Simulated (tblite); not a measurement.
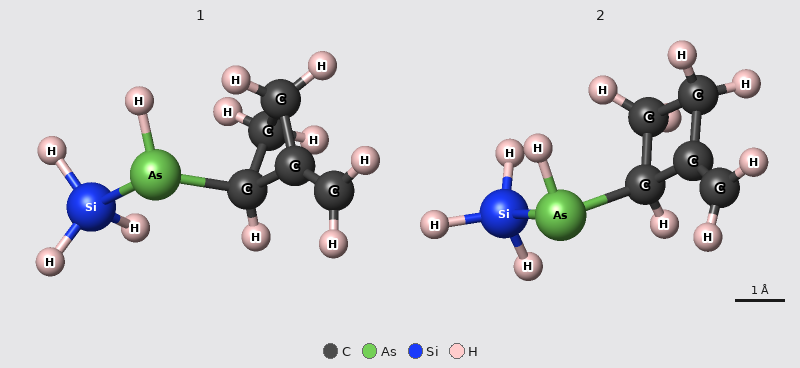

Two geometries of C₅H₁₁AsSi, drawn at one scale. One is the start of a relaxation, the other its converged end. Style: ball-and-stick. Shown at a tilt.

The calculation used GFN2-xTB geometry optimisation, gas phase (tblite 0.8.0). 

Q: Which geometry has the lower energy?

A: Structure 2 is the relaxed one. The energy falls by 1.127 eV in 190 geometry steps. The atom that moves furthest after the best rigid fit is an H atom (1.25 Å). By element the largest moves are H 1.25 Å, As 0.86 Å, C 0.50 Å, Si 0.30 Å. Some distances before and after: As–C 3.006 → 3.775 Å, As–H 1.573 → 1.509 Å, C–H 1.136 → 1.089 Å, C–C 1.513 → 1.539 Å. Bond angles that change, for instance: C–As–H 112.7° → 94.4°, C–C–As 107.0° → 119.0°, Si–As–H 105.4° → 93.4°. Among other motions, torsion angles change about As–Si by about 60°, C–C by about 40°, C–C by about 35°. Cost: 2.6 s on 1 thread of Arm Neoverse N1, on a shared host.
